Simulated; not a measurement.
**BF2 (SMILES F[B]F): RO-r2SCANx+VWN5c/pc-1 (exact exchange 0.25)**

Aim: the vertical electron affinity of BF2 at RO-r2SCANx+VWN5c/pc-1 (exact exchange 0.25), from 2 runs. 

The calculation is run with an electronic-structure code.

### Step 1. Starting point

BF2: 3 atoms, total charge 0, spin state doublet. SMILES: `F[B]F`. Geometry: relaxed at PBE0-D4/def2-TZVP.

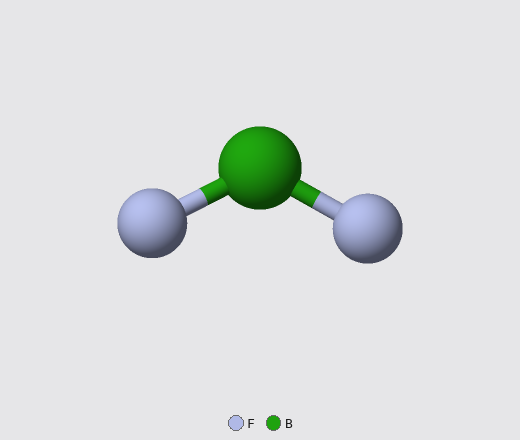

The structure, seen from a chosen angle (fluorine light blue, boron green).

### Step 2. Energy and forces at RO-r2SCANx+VWN5c/pc-1 (exact exchange 0.25)

Input file job.yaml:

```yaml
crystal:
  periodic: [false, false, false]
  atoms:
    - {symbol: F, position_ang: [0.513100, -1.044300, 0.160000]}
    - {symbol: B, position_ang: [0.279000, 0.240500, 0.181300]}
    - {symbol: F, position_ang: [-0.802900, 0.738900, -0.354600]}
basis:
  gaussian:
    orbitals: pc-1.json
total_charge: 0
magnetization:
  spin_polarized: false
  initial_magnetization: 1
hamiltonian:
  xc:
    text: |
      parameter a = 0.25
      exchange = (1 - a)*r2scan_x + a*exact_x
      correlation = vwn5_c
  pseudopotentials: {relativity: none}
output: {forces: true}
```

The basis set pc-1 is read from a file made from the Basis Set Exchange's data (not shown).

On the command line:

```
dft run job.yaml --threads 1 --pin off --max-ram 2610MiB --events-out events.jsonl --progress --plain --runs-dir runs
```

Output:

```text
Warning: RAYON_NUM_THREADS=1 ignored (pool sized by the plan → 1); use --threads N
Functional definition: unnamed
  parameter a = 0.25
  exchange = (1 - a)*r2scan_x + a*exact_x
  correlation = vwn5_c
408 factors; integrals over basis functions are off by at most 1.2e-3 eV
mean field evaluation 1: about -6127.0617 eV, gradient 3.6e1 eV
mean field evaluation 2: about -6127.1366 eV, gradient 3.6e1 eV
mean field evaluation 4: about -6129.1249 eV, gradient 2.2e0 eV
mean field evaluation 8: about -6129.1412 eV, gradient 5.0e-2 eV
mean field evaluation 16: about -6129.1412 eV, gradient 6.9e-6 eV
mean field -6129.14123779 eV, -225.2417860077 hartree, gradient 6.9e-6 eV, S^2 0.750000; 0 other end points of the search recorded, 0 dependent functions left out
the calculation of the forces begins
reference -6129.14125249 eV, -225.2417865480 hartree; 12, 11 occupied and 30, 31 virtual orbitals, 408 factors
Total energy: -6129.14125249 eV, -225.2417865480 hartree
Atom 0 at     0.513100    -1.044300     0.160000 Å, force    -0.004254    -0.179275    -0.023243 eV/Å
Atom 1 at     0.279000     0.240500     0.181300 Å, force     0.160418     0.151178     0.105709 eV/Å
Atom 2 at    -0.802900     0.738900    -0.354600 Å, force    -0.156164     0.028098    -0.082466 eV/Å
Dipole moment:     0.073135     0.067773     0.048059 e Å
```

Run time: 1.9 s. Hardware: 1 thread of Arm Neoverse V2, shared host.

### Step 3. The singlet anion at the same level

Changes to job.yaml since step 2:

```diff
@@ -9,6 +9,6 @@
     orbitals: pc-1.json
-total_charge: 0
+total_charge: -1
 magnetization:
   spin_polarized: false
-  initial_magnetization: 1
+  initial_magnetization: 0
 hamiltonian:
```

The basis set pc-1 is read from a file made from the Basis Set Exchange's data (not shown).

On the command line:

```
dft run job.yaml --threads 1 --pin off --max-ram 2610MiB --events-out events.jsonl --progress --plain --runs-dir runs
```

Output:

```text
Warning: RAYON_NUM_THREADS=1 ignored (pool sized by the plan → 1); use --threads N
[... 4 set-up lines as earlier in the session ...]
408 factors; integrals over basis functions are off by at most 1.2e-3 eV
mean field evaluation 1: about -6128.3479 eV, gradient 2.2e1 eV
mean field evaluation 2: about -6128.3959 eV, gradient 2.4e1 eV
mean field evaluation 4: about -6129.1964 eV, gradient 2.5e-1 eV
mean field evaluation 8: about -6129.1922 eV, gradient 2.3e-3 eV
mean field -6129.19216383 eV, -225.2436575052 hartree, gradient 5.5e-5 eV, S^2 0.000000; 0 other end points of the search recorded, 0 dependent functions left out
the calculation of the forces begins
reference -6129.19217748 eV, -225.2436580068 hartree; 12, 12 occupied and 30, 30 virtual orbitals, 408 factors
Total energy: -6129.19217748 eV, -225.2436580068 hartree
Atom 0 at     0.513100    -1.044300     0.160000 Å, force    -1.218468    -3.828510    -1.115490 eV/Å
Atom 1 at     0.279000     0.240500     0.181300 Å, force     4.799322     4.454300     3.154559 eV/Å
Atom 2 at    -0.802900     0.738900    -0.354600 Å, force    -3.580854    -0.625790    -2.039069 eV/Å
Dipole moment:    -0.580775    -0.538817    -0.381715 e Å
```

Run time: 0.99 s. Hardware: 1 thread of Arm Neoverse V2, shared host.

### Step 4. Results

At RO-r2SCANx+VWN5c/pc-1 (exact exchange 0.25):

| quantity | value |
| --- | --- |
| doublet BF2: total energy | -225.24179 Eh |
| doublet BF2: dipole moment | 0.53 D |
| doublet BF2: ⟨S²⟩ | 0.750 |
| doublet BF2: largest force on an atom | 0.244 eV/Å |
| singlet anion: total energy | -225.24366 Eh |
| singlet anion: largest force on an atom | 7.268 eV/Å |
| vertical electron affinity (to the singlet anion) | 0.051 eV |

In words: At fixed nuclei the extra electron is bound by 0.05 eV (4.9 kJ/mol). The basis has no diffuse functions, so the error can pass this value.
